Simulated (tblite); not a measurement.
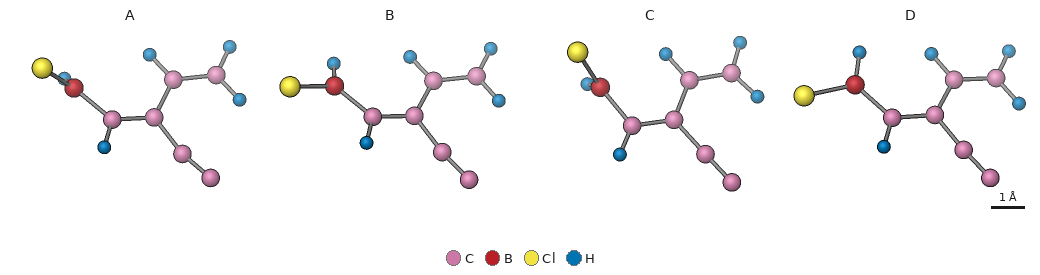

4 geometries from one relaxation of C6H5BCl (multiplicity 2), in shuffled order. A ball-and-stick model, seen from a free direction.

These are results of tblite 0.8.0, GFN2-xTB geometry optimisation, gas phase, not measurements. 

Put them in the order of the run, from the start to the converged end.

Answer. C, A, B, D. They are steps 0, 31, 48, 108, at +50.0 kJ/mol, +12.7 kJ/mol, +3.94 kJ/mol relative to the last. Over 108 geometry steps the energy falls by 50.0 kJ/mol. The atom that moves furthest after the best rigid fit is the Cl atom (1.73 Å). By element the largest moves are Cl 1.73 Å, H 1.23 Å, B 0.29 Å, C 0.27 Å. Among the contacts that change: B–Cl 1.834 → 1.702 Å, C–C 1.317 → 1.358 Å, B–C 1.564 → 1.533 Å, B–H 1.149 → 1.173 Å. Bond angles that change, for instance: C–C–B 115.9° → 127.3°, C–C–H 123.2° → 115.6°, C–C–H 119.7° → 115.0°. Groups turn about B–C by about 75°.

Run time: the GFN2-xTB geometry optimisation behind this (13 atoms in its input) took 0.74 s of wall time on one thread of Arm Neoverse V1, with a peak memory of 0.18 GiB. The host was shared, so the time is rough.
